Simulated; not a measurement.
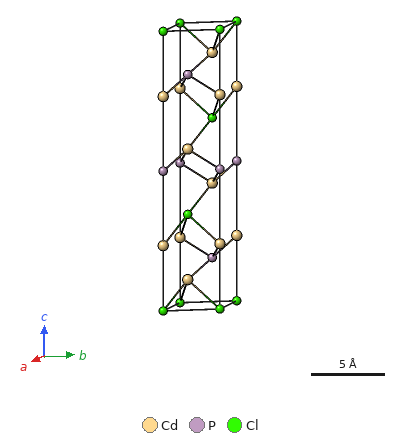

Figure 1. The structure as given in the input (ball-and-stick view of the cell 3 times as large as that of the calculation, set on its symmetry axes, seen slightly off an axis).

## Cd2PCl: elastic-constant calculation (part 1 of 2)

- system: Cd2PCl (R-3m, 4 atoms in the cell)
- method: DFT PBE, scalar-relativistic, plane waves, PAW

The run did not end well. It belongs to a series of runs on one base structure; here: elastic constants, atoms relaxed.

### Input file
```yaml
crystal:
  lattice:
    - [2.0207522505, 1.1666818558, 6.5369190398]
    - [-2.0207522505, 1.1666818558, 6.5369190398]
    - [0.0, -2.3333637115, 6.5369190398]
  atoms:
    - { symbol: Cd, position: [0.2334718106, 0.2334718106, 0.2334718106] }
    - { symbol: Cd, position: [0.7665281894, 0.7665281894, 0.7665281894] }
    - { symbol: P, position: [0.5, 0.5, 0.5] }
    - { symbol: Cl, position: [0.0, 0.0, 0.0] }
basis:
  ecutwfc: 420
kpoints:
  mp_grid: { grid: [12, 12, 12] }
hamiltonian:
  xc: pbe
scf:
  occupations: { method: fermi_dirac, width: 0.15 }
output:
  forces: true
  stress: true
  eigenvalues: true
elastic:
  mode: relaxed_ion
  amplitude: 0.005
```

Run on 1 thread of an x86-64 CPU, shared host.

### What the program printed
```
band count auto-derived: 34 (N_el = 52.0; filled up to band 26; 32 by the electrons, moments and atoms)
Engine: dft, x86_64-unknown-linux-gnu
Pseudopotentials: kind: paw
Pseudopotential: Cd, paw, valence charge 20, recommended cutoff 420 eV (normal), Cd.paw
Pseudopotential: P, paw, valence charge 5, recommended cutoff 420 eV (normal), P.paw
Pseudopotential: Cl, paw, valence charge 7, recommended cutoff 420 eV (normal), Cl.paw
Functional definition: PBE
  parameter kappa = 0.804
  parameter beta = 0.06672455060314922
  exchange = pbe_x(kappa = kappa, mu = beta*pi^2/3)
  correlation = pbe_c(beta = beta)
Crystal: 4 atoms, lattice volume = 92.468 Å³
Basis set: ecut = 420 eV, 1809 PW (Γ), exchange–correlation on 96×96×96 points (8 copies of the dense FFT grid, shifted against one another)
Bands: 34, of which v1, the nominal top of the filled ones, is band 26 counted from 1 (25 counted from 0)
Symmetry: 12 space group operations
Space group: R-3m (ITA 166), of the structure as read, at distance tolerance 4.5e-5 Å
k-points: 189 of 1728
Non-local potential: Cd, projectors of the file, l = 0: 3, l = 1: 2, l = 2: 2, l = 3: 1
Non-local potential: P, projectors of the file, l = 0: 2, l = 1: 2, l = 2: 2
Non-local potential: Cl, projectors of the file, l = 0: 2, l = 1: 2, l = 2: 2
PAW form: soft (Blöchl's): semilocal exchange-correlation on the pseudo side does not see the compensation charge
PAW one-centre angular grid: Cd, 590 points (default); XC on 64 Gauss nodes
PAW one-centre angular grid: P, 110 points (default); XC on 64 Gauss nodes
PAW one-centre angular grid: Cl, 110 points (default); XC on 64 Gauss nodes
Initial density: superposition of atomic densities (neutral atoms: chi_scale 0, normalization atom), corrected by the library's trained network
Initial wavefunctions: pseudopotential atomic-orbital guess
Functional: x = pbe(κ = 0.804, μ = 0.2195149727645171), c = pbe(β = 0.06672455060314922)
SCF iter   1: F=—  HF=-18345.485851 eV  |F-HF|=—  |Δ(HF+E_count)|=         —  Δρ=1.35e-3  dr2=3.79e-3  ethr=1.77e-3  ⟨swp⟩=7.4  Hψ=28169  notcnv=0  defer=15
preconditioner: auto → LDOS  [metal: Δε(μ)=0.008 eV  Ē_g=12.251 eV  σ=0.150 eV  W_gap=0.01  n_scr=28 (ndim 8)  ℏωp=23.2 eV  f_vac=0.035  D(μ)=0.64/eV (n_scr^D=2)  β→1.0]
SCF iter   2: F=—  HF=-18345.487381 eV  |F-HF|=—  |Δ(HF+E_count)|=   1.53e-3  Δρ=1.50e-3  dr2=4.46e-3  ethr=7.29e-6  ⟨swp⟩=3.0  Hψ=11887  notcnv=0  defer=19
SCF iter   3: F=—  HF=-18345.486221 eV  |F-HF|=—  |Δ(HF+E_count)|=   1.16e-3  Δρ=2.67e-4  dr2=1.15e-4  ethr=7.29e-6  ⟨swp⟩=2.0  Hψ=9704  notcnv=0  defer=19
SCF iter   4: F=—  HF=-18345.486189 eV  |F-HF|=—  |Δ(HF+E_count)|=   3.20e-5  Δρ=8.47e-5  dr2=5.57e-6  ethr=2.22e-7  ⟨swp⟩=2.2  Hψ=9908  notcnv=0  defer=19
SCF iter   5: F=—  HF=-18345.486179 eV  |F-HF|=—  |Δ(HF+E_count)|=   9.60e-6  Δρ=2.22e-5  dr2=3.17e-7  ethr=1.07e-8  ⟨swp⟩=2.0  Hψ=10929  notcnv=0  defer=19
SCF iter   6: F=—  HF=-18345.486219 eV  |F-HF|=—  |Δ(HF+E_count)|=   3.99e-5  Δρ=3.85e-6  dr2=1.15e-8  ethr=6.10e-10  ⟨swp⟩=2.3  Hψ=10567  notcnv=0  defer=19
SCF iter   7: F=—  HF=-18345.486219 eV  |F-HF|=—  |Δ(HF+E_count)|=  3.02e-10  Δρ=1.21e-6  dr2=9.54e-10  ethr=2.22e-11  ⟨swp⟩=2.1  Hψ=9811  notcnv=0  defer=19
SCF iter   8: F=—  HF=-18345.486219 eV  |F-HF|=—  |Δ(HF+E_count)|=  3.27e-11  Δρ=1.90e-7  dr2=2.17e-11  ethr=1.84e-12  ⟨swp⟩=2.4  Hψ=11131  notcnv=0  defer=19
SCF iter   9: F=—  HF=-18345.486219 eV  |F-HF|=—  |Δ(HF+E_count)|=  3.64e-12  Δρ=3.11e-8  dr2=7.58e-13  ethr=4.17e-14 (applied; sched 1.00e-12)  ⟨swp⟩=2.1  Hψ=10392  notcnv=0  defer=227
SCF iter  10: F=-18345.486219 eV  HF=-18345.486219 eV  |F-HF|=7.28e-12  |Δ(HF+E_count)|=    0.00e0  Δρ=6.94e-9  dr2=2.57e-14  ethr=1.00e-12  ⟨swp⟩=10.1  Hψ=27743  notcnv=0
SCF 1 converged in 10 iterations: F = -18345.486219 eV  dr2 = 2.57e-14
  greatest PAW one-centre occupation: 1.000 electrons in one spin orbital (limit 2), on the Cd atom at site 1 (counted from 0), in its partial waves of l = 0
relax step   1: F+E_penalty+E_count = -18345.48621933 eV  Δ(F+E_penalty+E_count) = +0.000e0 eV  max|allowed force component| = 3.387e-4 eV/Å  Δτ_max = 0.0000 Å  (10 SCF iters, accepted)
Initial density: handed on by an earlier stage of this run
Initial wavefunctions: pseudopotential atomic-orbital guess (no wavefunctions were taken with the density)
iter 1 solved again at ethr=9.63e-7 eV; its pass at ethr=3.10e-3 eV (dr2=5.01e-4 eV) is discarded
SCF iter   1: F=—  HF=-18345.486343 eV  |F-HF|=—  |Δ(HF+E_count)|=         —  Δρ=6.24e-4  dr2=4.74e-4  ethr=9.63e-7  ⟨swp⟩=3.1  Hψ=43254  notcnv=0
preconditioner: auto → LDOS  [metal: Δε(μ)=0.005 eV  Ē_g=12.257 eV  σ=0.150 eV  W_gap=0.01  n_scr=28 (ndim 8)  ℏωp=23.2 eV  f_vac=0.034  D(μ)=0.65/eV (n_scr^D=2)  β→1.0]
SCF iter   2: F=—  HF=-18345.486393 eV  |F-HF|=—  |Δ(HF+E_count)|=   4.99e-5  Δρ=6.46e-4  dr2=6.71e-4  ethr=9.11e-7  ⟨swp⟩=2.0  Hψ=11345  notcnv=0
SCF iter   3: F=—  HF=-18345.486193 eV  |F-HF|=—  |Δ(HF+E_count)|=   2.00e-4  Δρ=1.09e-4  dr2=1.79e-5  ethr=9.11e-7  ⟨swp⟩=2.1  Hψ=9776  notcnv=0
SCF iter   4: F=—  HF=-18345.486179 eV  |F-HF|=—  |Δ(HF+E_count)|=   1.32e-5  Δρ=1.75e-5  dr2=2.67e-7  ethr=3.44e-8  ⟨swp⟩=2.1  Hψ=9767  notcnv=0
SCF iter   5: F=—  HF=-18345.486219 eV  |F-HF|=—  |Δ(HF+E_count)|=   3.99e-5  Δρ=3.79e-6  dr2=6.97e-9  ethr=5.13e-10  ⟨swp⟩=2.0  Hψ=11296  notcnv=0
SCF iter   6: F=—  HF=-18345.486219 eV  |F-HF|=—  |Δ(HF+E_count)|=   2.23e-9  Δρ=5.29e-7  dr2=1.63e-10  ethr=1.34e-11  ⟨swp⟩=2.0  Hψ=11065  notcnv=0
SCF iter   7: F=—  HF=-18345.486219 eV  |F-HF|=—  |Δ(HF+E_count)|=  7.28e-11  Δρ=1.11e-7  dr2=1.42e-11  ethr=3.14e-13 (applied; sched 1.00e-12)  ⟨swp⟩=2.2  Hψ=11513  notcnv=0
SCF iter   8: F=—  HF=-18345.486219 eV  |F-HF|=—  |Δ(HF+E_count)|=    0.00e0  Δρ=3.02e-8  dr2=8.60e-13  ethr=2.74e-14 (applied; sched 1.00e-12)  ⟨swp⟩=2.2  Hψ=10917  notcnv=0
SCF iter   9: F=-18345.486219 eV  HF=-18345.486219 eV  |F-HF|=7.28e-12  |Δ(HF+E_count)|=  3.64e-12  Δρ=5.43e-9  dr2=3.05e-14  ethr=1.00e-12  ⟨swp⟩=5.0  Hψ=21155  notcnv=0
SCF 2 converged in 9 iterations: F = -18345.486219 eV  dr2 = 3.05e-14
relax step   2: F+E_penalty+E_count = -18345.48621934 eV  Δ(F+E_penalty+E_count) = -1.458e-8 eV  max|allowed force component| = 1.583e-4 eV/Å  Δτ_max = 0.0001 Å  (9 SCF iters, accepted)
[... from here on the SCF iterations and repeated set-up lines of each step are left out, up to the last step ...]
SCF 3 converged in 6 iterations: F = -18345.486219 eV  dr2 = 6.90e-15
relax step   3: F+E_penalty+E_count = -18345.48621934 eV  Δ(F+E_penalty+E_count) = -4.096e-9 eV  max|allowed force component| = 1.452e-8 eV/Å  Δτ_max = 0.0000 Å  (6 SCF iters, accepted)
SCF 4 converged in 9 iterations: F = -18345.486219 eV  dr2 = 3.33e-14
SCF 5 converged in 11 iterations: F = -18345.483468 eV  dr2 = 7.20e-14
relax step   1: F+E_penalty+E_count = -18345.48346781 eV  Δ(F+E_penalty+E_count) = +0.000e0 eV  max|allowed force component| = 3.683e-2 eV/Å  Δτ_max = 0.0000 Å  (11 SCF iters, accepted)
SCF 6 converged in 10 iterations: F = -18345.483905 eV  dr2 = 4.46e-15
relax step   2: F+E_penalty+E_count = -18345.48390459 eV  Δ(F+E_penalty+E_count) = -4.368e-4 eV  max|allowed force component| = 1.714e-2 eV/Å  Δτ_max = 0.0075 Å  (10 SCF iters, accepted)
SCF 7 converged in 9 iterations: F = -18345.483989 eV  dr2 = 6.50e-15
relax step   3: F+E_penalty+E_count = -18345.48398907 eV  Δ(F+E_penalty+E_count) = -8.448e-5 eV  max|allowed force component| = 4.953e-3 eV/Å  Δτ_max = 0.0039 Å  (9 SCF iters, accepted)
SCF 8 converged in 9 iterations: F = -18345.483996 eV  dr2 = 6.38e-15
relax step   4: F+E_penalty+E_count = -18345.48399568 eV  Δ(F+E_penalty+E_count) = -6.609e-6 eV  max|allowed force component| = 4.591e-3 eV/Å  Δτ_max = 0.0021 Å  (9 SCF iters, accepted)
SCF 9 converged in 8 iterations: F = -18345.483999 eV  dr2 = 2.15e-14
relax step   5: F+E_penalty+E_count = -18345.48399906 eV  Δ(F+E_penalty+E_count) = -3.385e-6 eV  max|allowed force component| = 4.235e-5 eV/Å  Δτ_max = 0.0007 Å  (8 SCF iters, accepted)
SCF 10 converged in 6 iterations: F = -18345.483999 eV  dr2 = 8.48e-14
SCF 11 converged in 11 iterations: F = -18345.485540 eV  dr2 = 2.06e-14
relax step   1: F+E_penalty+E_count = -18345.48553971 eV  Δ(F+E_penalty+E_count) = +0.000e0 eV  max|allowed force component| = 1.799e-2 eV/Å  Δτ_max = 0.0000 Å  (11 SCF iters, accepted)
SCF 12 converged in 9 iterations: F = -18345.485669 eV  dr2 = 3.59e-14
relax step   2: F+E_penalty+E_count = -18345.48566918 eV  Δ(F+E_penalty+E_count) = -1.295e-4 eV  max|allowed force component| = 4.703e-4 eV/Å  Δτ_max = 0.0056 Å  (9 SCF iters, accepted)
SCF 13 converged in 6 iterations: F = -18345.485669 eV  dr2 = 5.78e-14
relax step   3: F+E_penalty+E_count = -18345.48566925 eV  Δ(F+E_penalty+E_count) = -7.873e-8 eV  max|allowed force component| = 2.178e-6 eV/Å  Δτ_max = 0.0002 Å  (6 SCF iters, accepted)
SCF 14 converged in 6 iterations: F = -18345.485669 eV  dr2 = 9.58e-16
SCF 15 converged in 11 iterations: F = -18345.485550 eV  dr2 = 1.98e-14
relax step   1: F+E_penalty+E_count = -18345.48555008 eV  Δ(F+E_penalty+E_count) = +0.000e0 eV  max|allowed force component| = 1.717e-2 eV/Å  Δτ_max = 0.0000 Å  (11 SCF iters, accepted)
SCF 16 converged in 9 iterations: F = -18345.485673 eV  dr2 = 3.21e-14
relax step   2: F+E_penalty+E_count = -18345.48567306 eV  Δ(F+E_penalty+E_count) = -1.230e-4 eV  max|allowed force component| = 5.661e-4 eV/Å  Δτ_max = 0.0055 Å  (9 SCF iters, accepted)
SCF 17 converged in 7 iterations: F = -18345.485673 eV  dr2 = 1.56e-14
relax step   3: F+E_penalty+E_count = -18345.48567320 eV  Δ(F+E_penalty+E_count) = -1.322e-7 eV  max|allowed force component| = 3.329e-6 eV/Å  Δτ_max = 0.0002 Å  (7 SCF iters, accepted)
SCF 18 converged in 6 iterations: F = -18345.485673 eV  dr2 = 7.54e-14
SCF 19 converged in 11 iterations: F = -18345.483576 eV  dr2 = 7.43e-14
relax step   1: F+E_penalty+E_count = -18345.48357633 eV  Δ(F+E_penalty+E_count) = +0.000e0 eV  max|allowed force component| = 3.354e-2 eV/Å  Δτ_max = 0.0000 Å  (11 SCF iters, accepted)
SCF 20 converged in 10 iterations: F = -18345.484056 eV  dr2 = 5.43e-15
relax step   2: F+E_penalty+E_count = -18345.48405594 eV  Δ(F+E_penalty+E_count) = -4.796e-4 eV  max|allowed force component| = 8.540e-4 eV/Å  Δτ_max = 0.0112 Å  (10 SCF iters, accepted)
SCF 21 converged in 7 iterations: F = -18345.484056 eV  dr2 = 2.56e-14
relax step   3: F+E_penalty+E_count = -18345.48405617 eV  Δ(F+E_penalty+E_count) = -2.231e-7 eV  max|allowed force component| = 1.575e-5 eV/Å  Δτ_max = 0.0002 Å  (7 SCF iters, accepted)
SCF 22 converged in 6 iterations: F = -18345.484056 eV  dr2 = 3.26e-14
SCF 23 converged in 11 iterations: F = -18345.484165 eV  dr2 = 1.92e-14
relax step   1: F+E_penalty+E_count = -18345.48416507 eV  Δ(F+E_penalty+E_count) = +0.000e0 eV  max|allowed force component| = 2.080e-2 eV/Å  Δτ_max = 0.0000 Å  (11 SCF iters, accepted)
SCF 24 converged in 9 iterations: F = -18345.484234 eV  dr2 = 1.29e-14
relax step   2: F+E_penalty+E_count = -18345.48423408 eV  Δ(F+E_penalty+E_count) = -6.902e-5 eV  max|allowed force component| = 4.236e-4 eV/Å  Δτ_max = 0.0034 Å  (9 SCF iters, accepted)
SCF 25 converged in 6 iterations: F = -18345.484234 eV  dr2 = 3.95e-14
relax step   3: F+E_penalty+E_count = -18345.48423411 eV  Δ(F+E_penalty+E_count) = -2.868e-8 eV  max|allowed force component| = 3.298e-7 eV/Å  Δτ_max = 0.0001 Å  (6 SCF iters, accepted)
SCF 26 converged in 6 iterations: F = -18345.484234 eV  dr2 = 3.45e-14
SCF 27 converged in 10 iterations: F = -18345.485705 eV  dr2 = 9.73e-14
relax step   1: F+E_penalty+E_count = -18345.48570469 eV  Δ(F+E_penalty+E_count) = +0.000e0 eV  max|allowed force component| = 1.036e-2 eV/Å  Δτ_max = 0.0000 Å  (10 SCF iters, accepted)
SCF 28 converged in 9 iterations: F = -18345.485722 eV  dr2 = 4.13e-15
```

Run time: the PBE elastic-constant run behind this (4 atoms in its input) was stopped at its time limit after 14 min of wall time on one thread (processor not recorded). The program was a development build.
